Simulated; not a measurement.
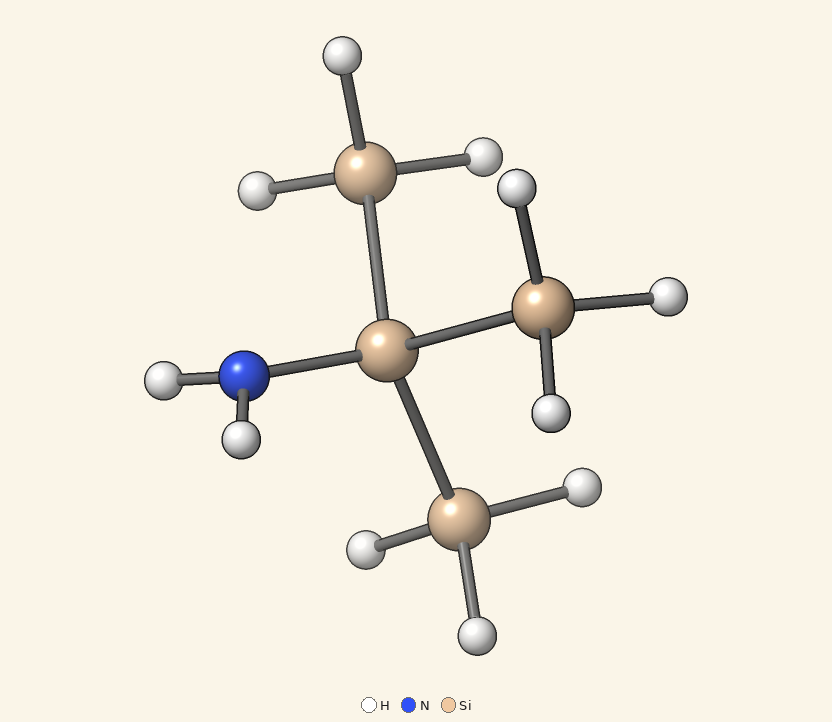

Ball-and-stick drawing of a structure. Every bond is drawn as one stick, whatever its order.

The computed structure is the end point of a PBE0-D4/def2-TZVP optimisation.

What does the picture show?

The molecule is H11NSi4. This geometry has Cs symmetry. Coordination, clear cases only: 4 Si tetrahedral.

More results for the same structure follow; atom numbers are the same in all pictures, views and colours differ.

### Vibrations

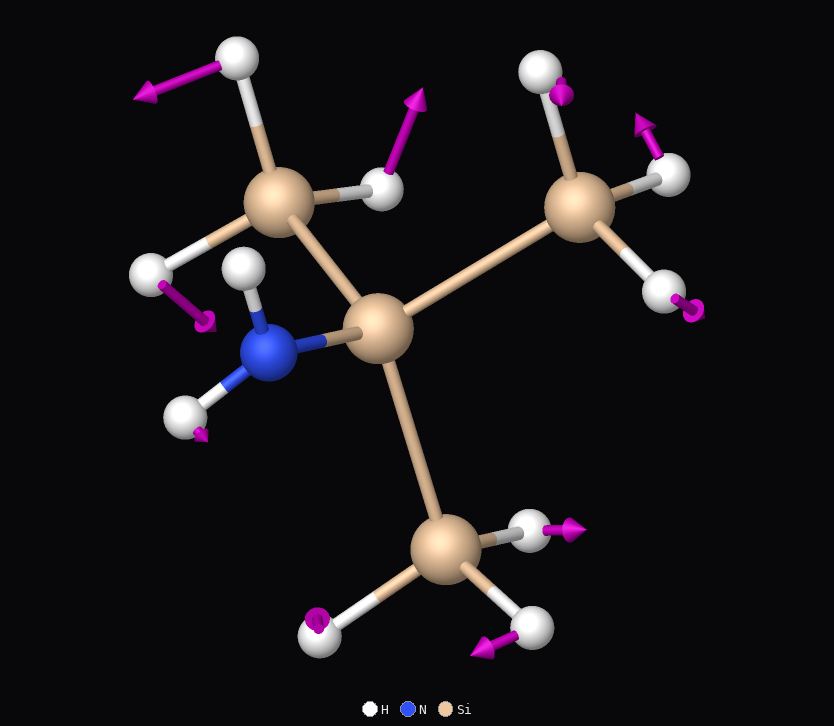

The arrows show one normal mode. Harmonic vibrations computed with RKS PBE0-D4/def2-TZVP at a stationary point of the same level.

Question: Describe the motion.

Answer: A torsion or out-of-plane motion in which bond lengths and bond angles hardly change.

Question: At what wavenumber does it lie?

Answer: 98 cm⁻¹; it is mode 5 of 42 counted from the lowest.

### Charges

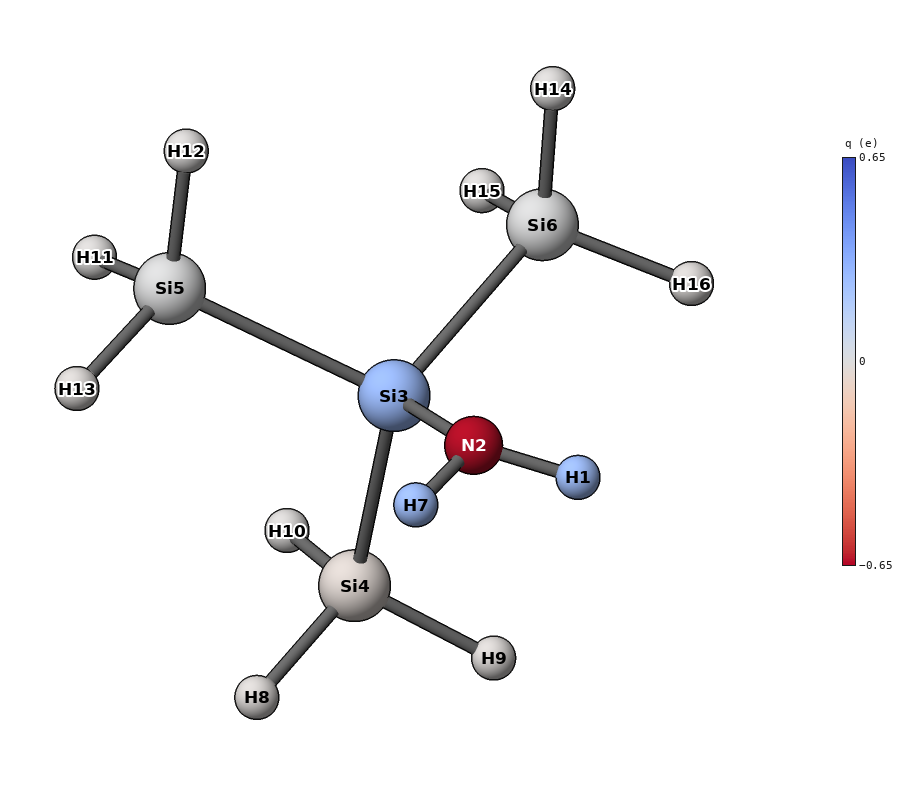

Atoms are coloured by their Mulliken charges. Level of theory: RKS PBE0-D4/def2-TZVP.

List the Mulliken charges.

```tsv
atom	value (e)
H1	0.24
N2	−0.63
Si3	0.26
Si4	−0.03
Si5	0.00
Si6	0.00
H7	0.24
H8	−0.01
H9	−0.01
H10	−0.01
H11	−0.01
H12	−0.01
H13	−0.01
H14	−0.01
H15	−0.01
H16	−0.01
```

### Electronic properties

Level of theory: RKS PBE0-D4/def2-TZVPP.

Computed properties:

- HOMO energy (Kohn–Sham orbital): −6.91 eV
- LUMO energy (Kohn–Sham orbital): −0.73 eV
- HOMO–LUMO gap: 6.18 eV
- dispersion correction: −38.3 kJ/mol

Mulliken values depend strongly on the basis set and can even reverse the polarity of a bond.

Wall-clock times with 16 atoms in the input: PBE0-D4/def2-TZVPP, 2.2 s; PBE0-D4/def2-TZVP vibrational analysis, 63 s; PBE0-D4/def2-TZVP relaxation, 78 s. They ran on one NVIDIA H100 GPU, with 11 threads of AMD EPYC 7R13. Launch command: `dft run in.yaml --threads 11 --pin off --events-out ev --progress --plain --max-ram 174080MiB --backend cuda --devices 0, --max-vram 75GiB`. This isn't a like-for-like benchmark. The hosts were shared, so the times are rough. The program was a development build.
